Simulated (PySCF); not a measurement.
# CH7Cl3P2Si3 (SMILES ClC(Cl)(Cl)[SiH2][SiH]1P[SiH2]P1): what the fields show

```xyz
16

Cl    1.9209    1.1023   -2.2340
C     2.7199    0.0362   -1.0557
Cl    4.3388    0.6607   -0.7205
Cl    2.8703   -1.5836   -1.7692
Si    1.6529   -0.0804    0.5589
Si   -0.4533   -0.7257   -0.1989
P    -1.9119   -1.1249    1.5049
Si   -3.1014    0.5277    0.5246
P    -1.7272    0.8444   -1.2515
H     1.7678    1.2637    1.1382
H     2.4000   -1.0110    1.4038
H    -0.5039   -1.9252   -1.0488
H    -1.2817   -0.3068    2.4240
H    -4.3902    0.0092    0.0768
H    -3.2414    1.7101    1.3718
H    -1.0673    1.9476   -0.7357
```

Geometry: GFN2-xTB.

Theory: PBE0/pcSseg-1, SCF density, gas phase, non-relativistic in PySCF.

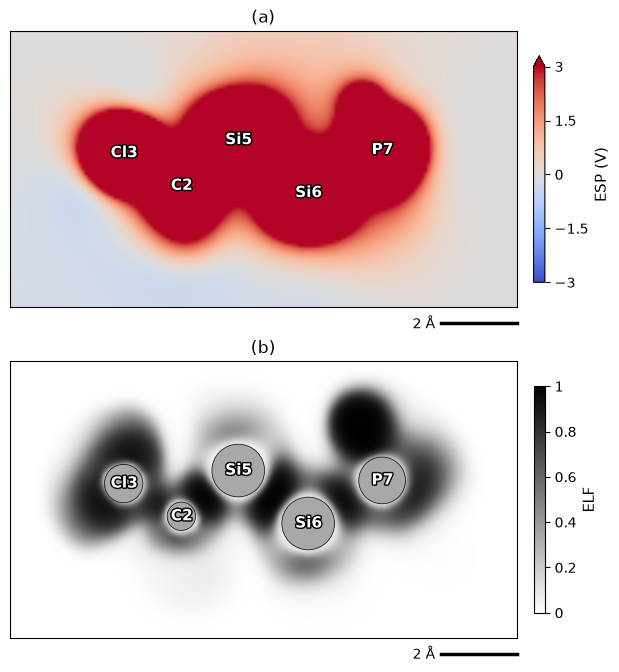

Figure 1. (a) molecular electrostatic potential; (b) electron localisation function on the plane of atoms C2, Si5 and Si6. Grey discs cover the atomic cores in the ELF map.

Q: What do the fields say about this system?

A: Atoms in the plane: C, Cl, Si and P.
C–Cl (1.77 Å): the ELF peaks at about 0.90 between the atoms: a shared electron pair.
C–Si (1.94 Å): the ELF peaks at about 1 between the atoms (a shared electron pair).
Si–P (2.28 Å): the ELF peaks at about 0.95 between the atoms (a covalent bond).
Si–Si (2.33 Å): the ELF peaks at about 1 between the atoms (a covalent bond).
The ELF also peaks beside Cl3, away from the bonds: lone-pair regions.
In this plane, outside the dense part of the molecule, the potential is most negative (−0.4 V) near Cl3.

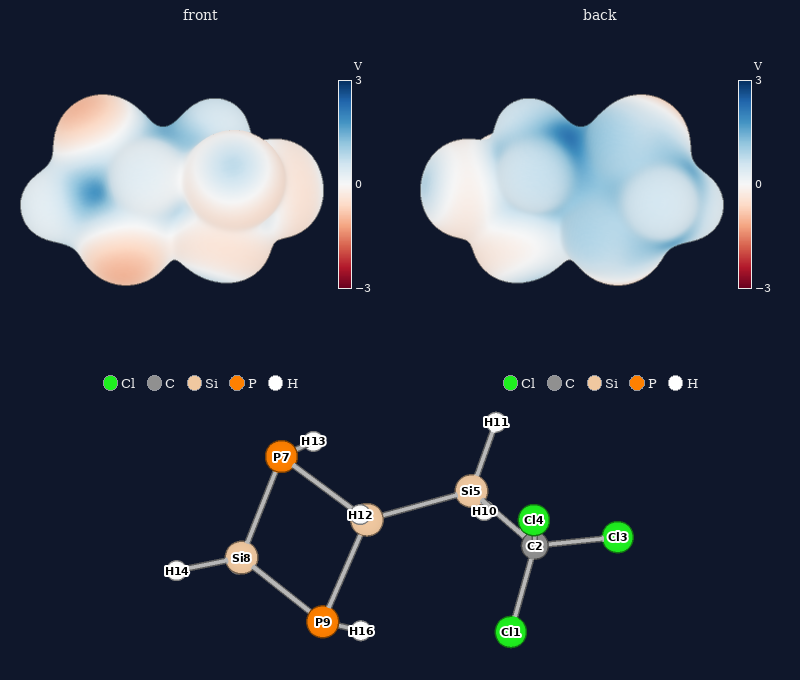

Figure 2. The molecular electrostatic potential painted on the density surface at 0.002 e/bohr³, seen from the front and from behind; red is negative and blue positive. The bare structure is drawn below in the same view.

Q: Describe the electrostatic potential map.

A: The most negative region (about −0.9 V, or −21 kcal/mol for a unit charge) lies over P7 and P9, the most positive (about +1.9 V, or +44 kcal/mol for a unit charge) over Si5. Cl1 shows a σ-hole: about +0.7 V, or +16 kcal/mol for a unit charge at the tip opposite its bond, against about −0.1 V on its flanks. Cl3 shows a σ-hole: about +0.8 V, or +18 kcal/mol for a unit charge at the tip opposite its bond, against about −0.2 V on its flanks. Cl4 shows a σ-hole: about +0.7 V, or +16 kcal/mol for a unit charge at the tip opposite its bond, against about −0.1 V on its flanks.

Q: How polar is the molecule by this calculation?

A: Its dipole moment is 2.42 D.

The PBE0/pcSseg-1 NMR shielding run behind this (16 atoms in its input) took 2.1 min on one thread of Arm Neoverse N1, with a peak memory of 1.1 GiB. The host was shared with other jobs.
